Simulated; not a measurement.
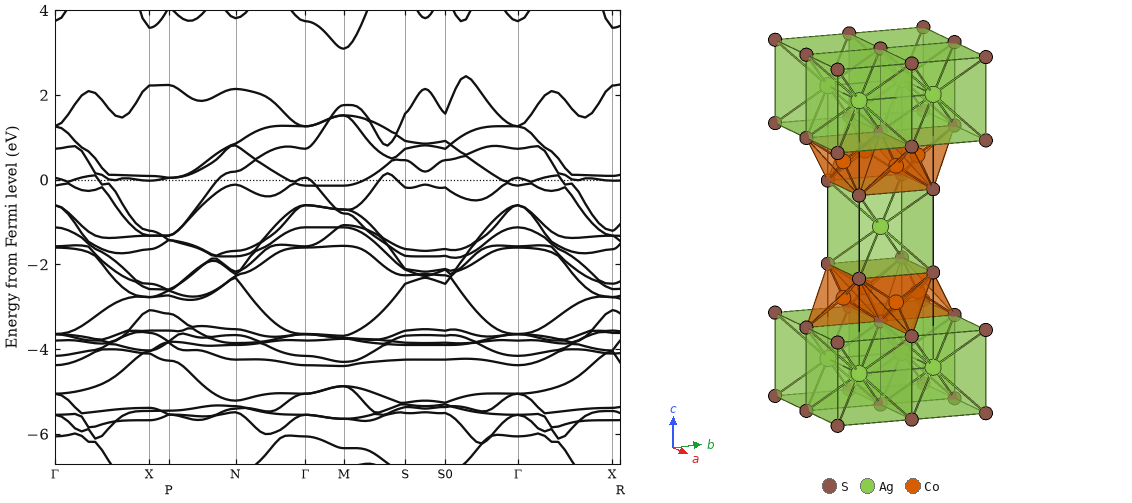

Band structure, beside the structure. Energies are counted from the Fermi level. The path runs straight from each named point to the next.

Structure: Co2AgS2, space group I4/mmm (No. 139), 5 atoms in the cell, a structure borrowed from another compound.

Computed with an electronic-structure code: DFT with r2SCAN, PAW plane waves, no spin polarisation, 10×10×10 k mesh, Gaussian smearing of 0.1 eV.

Q: Does this material conduct, going by its bands?

A: A metal: bands cross the Fermi level along this path.

Q: Which levels at M lie nearest to the Fermi level?

A: At M the nearest levels lie 0.14 eV below and 1.52 eV above the Fermi level.

The run has no spin polarisation, so a magnetic state may lie lower. The structure was built from a prototype or by substitution, so it need not be a known phase. The atoms aren't at rest in this cell (largest force 0.4 eV/Å), so the relaxed material can differ.

The run behind this (5 atoms in its input) needed 1.8 min on one thread of Arm Neoverse V2. The command was `dft run input.yaml --threads 1 --pin off --max-ram 2560MiB --backend cpu --events-out ev --progress --plain --runs-dir out`. The host was shared with other jobs. The program was a development build.
